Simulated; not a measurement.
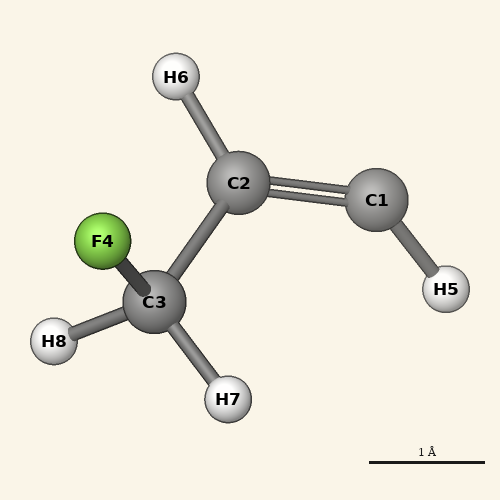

(Drawn from a calculation with the program.)

The view is orthographic, and the bar gives the scale. Charge 0, doublet. Geometry: moved along internal coordinates away from the minimum.

Write Cartesian coordinates in Å in the frame of the picture: x to the right, y up, z towards the viewer, origin at the mean of the atomic positions.

```xyz
8
C3H4F
C    1.35   0.47  -0.77
C    0.14   0.62  -0.30
C   -0.59  -0.42   0.47
F   -1.04   0.11   1.67
H    1.96  -0.31  -1.20
H   -0.40   1.55  -0.48
H    0.05  -1.27   0.70
H   -1.47  -0.76  -0.08
```

Timing: the run behind this (8 atoms in its input) took 1.1 s on 4 threads (processor not recorded). The program was a development build.
